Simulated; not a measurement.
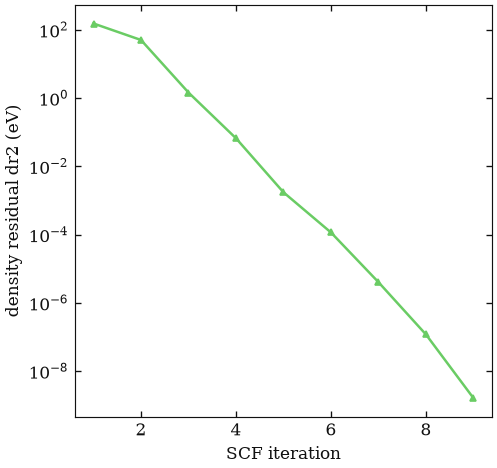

The plot shows the SCF iterations of a calculation: density residual dr2. The starting density is a sum of atomic densities corrected by a trained network.

Ir2Pt (3 atoms in the cell), run with an electronic-structure code.

```
crystal:
  lattice:
    - [0.0, 2.0853174, 2.0853174]
    - [2.0853174, 0.0, 2.0853174]
    - [2.0853174, 2.0853174, 0.0]
  atoms:
    - { symbol: Ir, position: [0.25, 0.25, 0.25] }
    - { symbol: Ir, position: [0.75, 0.75, 0.75] }
    - { symbol: Pt, position: [0.0, 0.0, 0.0] }
basis:
  ecutwfc: 420
kpoints:
  mp_grid: { grid: [14, 14, 14] }
hamiltonian:
  xc: pbe
scf:
  occupations: { method: gaussian, width: 0.1 }
  max_iter: 50
output:
  forces: true
  eigenvalues: true
  stress: true
```

Run as:
```bash
dft run input.yaml --threads 1 --pin off --max-ram 2560MiB --backend cpu --events-out ev --progress --plain --runs-dir out
```

How did this run end?

Answer. Converged, in 9 iterations. The residual falls at every step. From the first spectrum the program read the system as a metal and chose the Kerker preconditioner.

What is the residual at the start and at the end?

Answer. It starts near 200 and ends near 2 × 10⁻⁹ eV.

Is anything amiss with this input?

Answer. The input holds a fault (a lattice far too small). The SCF closed all the same, which doesn't make the results meaningful for the real system.

Time and hardware: the run behind this (3 atoms in its input) took 9.7 s of wall time on one thread of Intel Xeon Platinum 8175M (Skylake/Cascade Lake), with a peak memory of 0.37 GiB. The host was shared with other jobs. The program was a development build.
